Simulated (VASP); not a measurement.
# States at the faces of Si(110)

A slab of Si with (110) faces, 18 atoms in 9 layers, relaxed. A PBE calculation by VASP (a plane-wave cutoff of 320 eV and 6 × 5 × 1 k-points). The map gives the density of states of the atoms at each height, an atom.

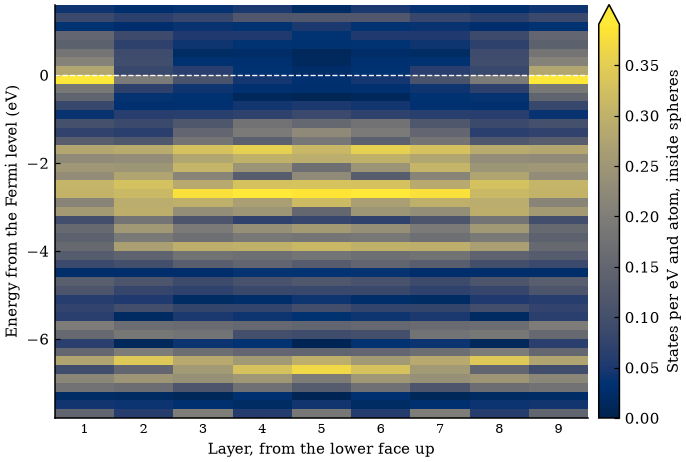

The slab has no gap, though the bulk crystal has one of 0.75 eV in the same calculation: states of the two faces fill it. The atoms at the faces have a strong peak near −0.1 eV, where the middle of the slab has far fewer states. Reconstructions that this small, symmetric cell doesn't allow can remove such states. PBE gaps are as a rule too small.

The run (VASP, SCF and bands, PBE, Si, 18 atoms, k-mesh 6×5×1, cutoff 320 eV) took 1.7 min on 4 MPI ranks of Intel Xeon Platinum 8559C (Emerald Rapids), shared host.
